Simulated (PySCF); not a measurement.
**Frequency calculation of ZnHCl**

System: ZnHCl.
Method: RKS PBE0-D4/def2-TZVP, density fitting (PySCF 2.14.0).

The geometry comes from this level: PBE0-D4/def2-TZVP.

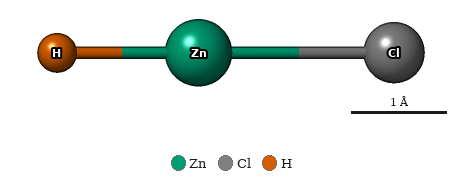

The structure as given in the input (ball-and-stick view, seen at a tilt). Sticks mark near contacts. Bond lengths as drawn: Cl–Zn 2.10 Å and H–Zn 1.52 Å.

### The input
```python
import json, numpy as np
from pyscf import gto, scf, dft, mp, cc
EV, BOHR = 27.211386245988, 0.529177210903
mol = gto.M(atom="""
Zn -0.514584 0.750694 -1.045937
Cl -1.505938 -1.103020 -1.026048
H 0.202022 2.091117 -1.060575
""", basis="def2-tzvp", charge=0, spin=0, max_memory=8670, verbose=0)
def mean_field(mol, dm=None):
    mf = dft.RKS(mol, xc="pbe0").density_fit()
    mf.conv_tol = 1e-9; mf.grids.level = 4
    mf.kernel(dm0=dm)
    if not mf.converged: mf = mf.newton().run(mf.mo_coeff, mf.mo_occ)
    assert mf.converged
    return mf
def d4(mol):
    from pyscf.dispersion.dftd4 import DFTD4Dispersion
    real = gto.M(atom=[(mol.atom_pure_symbol(i), mol.atom_coord(i)) for i in range(3)], unit='B', charge=mol.charge, spin=None, basis='def2-svp', verbose=0)
    r = DFTD4Dispersion(real, xc="pbe0", atm=True).get_dispersion(grad=True); return r["energy"], r["gradient"]
def energy_and_gradient(mol, dm=None):
    mf = mean_field(mol, dm); e, g = d4(mol)
    return mf, (mf.e_tot + e) * EV, (mf.nuc_grad_method().kernel()[:3] + g) * EV / BOHR
out = {}
from pyscf.hessian import thermo
mf = mean_field(mol); n = mol.natm; h = mf.Hessian().kernel(); x0 = mol.atom_coords()
for i in range(n):
    for a in range(3):
        g = []
        for s in (1, -1):
            x = x0.copy(); x[i, a] += s * 0.005; g.append(d4(mol.set_geom_(x, unit='B', inplace=False))[1])
        h[i, :, a, :] += (g[0] - g[1]) / 0.01
for i in range(n): h[i, i] -= h[i].sum(0)  # translational sum rule: the analytic Hessian lacks the grid's response
w = thermo.harmonic_analysis(mol, h, imaginary_freq=False)['freq_wavenumber']; r = w[w > 0] * 1.239842e-4; T = [298.15, 498.15, 698.15, 898.15]
print("Vibrations: " + " ".join(f"{a:.2f}" for a in w) + f" cm⁻¹, zero-point energy {r.sum() / 2:.6f} eV")
A = [r.sum() / 2 + 8.617333e-5 * t * np.log(1 - np.exp(-r / 8.617333e-5 / t)).sum() for t in T]
out.update(energy=(mf.e_tot + d4(mol)[0]) * EV, converged=True, hessian=(h.transpose(0, 2, 1, 3).reshape(3 * n, -1) * EV / BOHR**2).round(5).tolist(), temperatures=T, free_energy=A)
out['s2'] = mf.spin_square()[0]; out['nelec'] = mol.nelec
print(f"Total energy {out['energy']:.6f} eV, <S^2> {out['s2']:.4f}")
json.dump(out, open("out.json", "w"), default=float)
```

Machine: 4 threads of Arm Neoverse V1, 23 GiB of memory available, shared host.

Launched with:
```bash
OMP_NUM_THREADS=4 python run.py
```

### Output
```
Vibrations: 422.60 444.14 444.16 1978.04 cm⁻¹, zero-point energy 0.203888 eV
Total energy -60949.506436 eV, <S^2> 0.0000
```

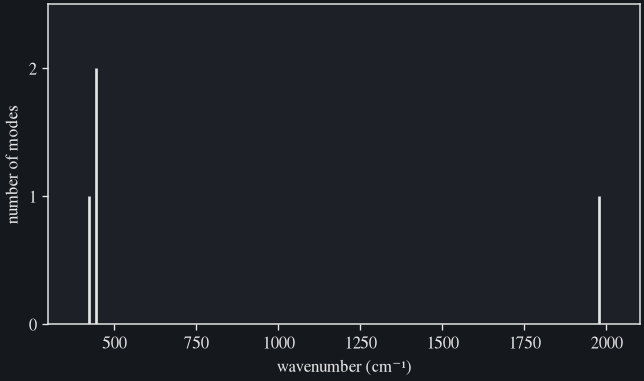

Harmonic vibrational wavenumbers from the force constants; neighbouring modes closer than 7 cm⁻¹ are counted in one stick. 4 modes from 423 to 1978 cm⁻¹, none imaginary.

### Results in brief

```tsv
quantity	value
outcome	converged
total energy	−60949.5064 eV
wall time	21 s (CPU time 67 s)
peak memory	1.2 GiB
```
